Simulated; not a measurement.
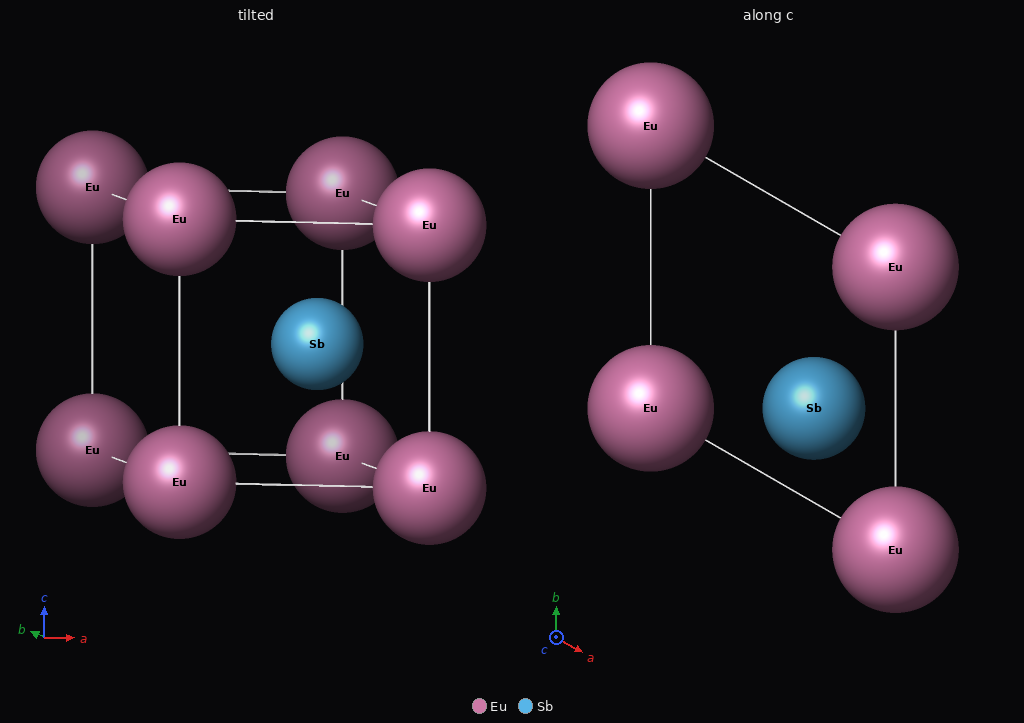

Shown here is a spheres-only view of the crystal, taken slightly off an axis and along the c axis. The parallelepiped is the conventional unit cell.

EuSb, tungsten carbide (WC) type, space group P-6m2 (No. 187), a = 4.214 Å, b = 4.214 Å, c = 4.404 Å, α = 90.00°, β = 90.00°, γ = 120.00°. The structure was taken from a structure type filled with these elements by a generator (whether the compound takes this form wasn't checked). Earlier steps of the study, as a rule a relaxation of our own, may have changed the cell and positions, so they can lie some per cent off the listed ones. It went into a calculation with the program.

This one geometry was computed with an electronic-structure code (DFT, plane waves, PAW) at three levels of theory: LDA, PBE and PBEsol.

### Which level gives the highest pressure at this volume, and what does that say about its equilibrium volume?

Highest: PBE (0.0 GPa), which points to the largest equilibrium volume. Lowest, with the smallest volume: LDA (-3.7 GPa). Levels within 0.5 GPa of each other can't be told apart.

### How does the band gap change with the level of theory?

All levels give a metal.

### Collect the results in a table.

| level | cutoff (eV) | k-mesh of the run's cell | gap (eV) | pressure (GPa) | absolute moment (μB/atom) |
| --- | --- | --- | --- | --- | --- |
| LDA | 420 | 10×10×4 | metal | -3.7 | 3.49 |
| PBE | 420 | 10×10×4 | metal | 0.0 | 3.51 |
| PBEsol | 420 | 10×10×4 | metal | -2.2 | 3.50 |

Gaps are taken on the k-mesh, the band path or extra points of each run.

Run times: 3 timed runs behind this (inputs of 4 atoms) took 38 s to 3.8 min of wall time each, on 2 threads of Arm Neoverse V1. Among them: PBEsol single point, 38 s; LDA single point, 45 s. Launch command: `dft run input.yaml --threads 2 --pin off --max-ram 2662MiB --backend cpu --events-out ev --progress --plain --runs-dir out`. This isn't a like-for-like benchmark. The hosts were shared, and the program was a development build.
